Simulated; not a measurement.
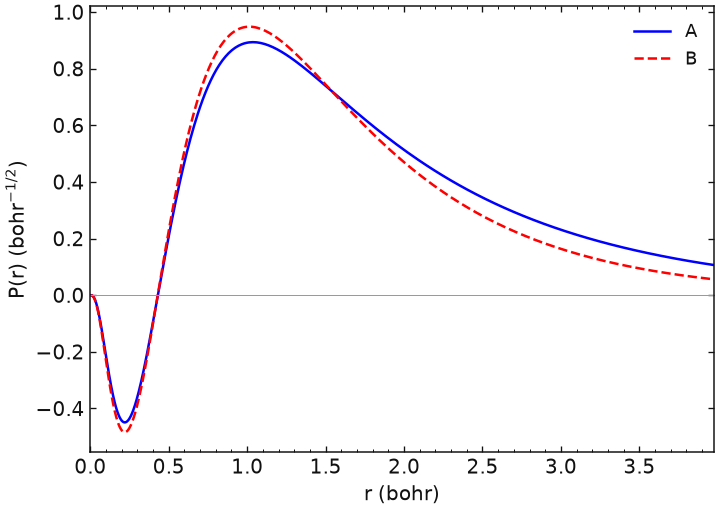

The neutral silver atom was computed in two configurations: [Kr] 4d10 5s1; [Kr] 4d8 5s1 5p2. Level of theory: scalar-relativistic Kohn-Sham, PBEsol, spin-unpolarised, spherical densities, point nucleus. Computed with the in-house radial solver.

The plot shows P(r) = r R(r) of the 4d orbital in both runs (large components where relativistic).

**Assign A and B.**

A is [Kr] 4d10 5s1 (⟨r⟩ = 1.42 bohr, eigenvalue −7.45 eV); B is [Kr] 4d8 5s1 5p2 (⟨r⟩ = 1.29 bohr, eigenvalue −17.3 eV). The orbital is smaller where the other electrons screen the nucleus less.

Cost: of two timed runs behind this, the shorter needed 0.16 s of wall time and the longer 0.17 s, on one thread (processor not recorded).
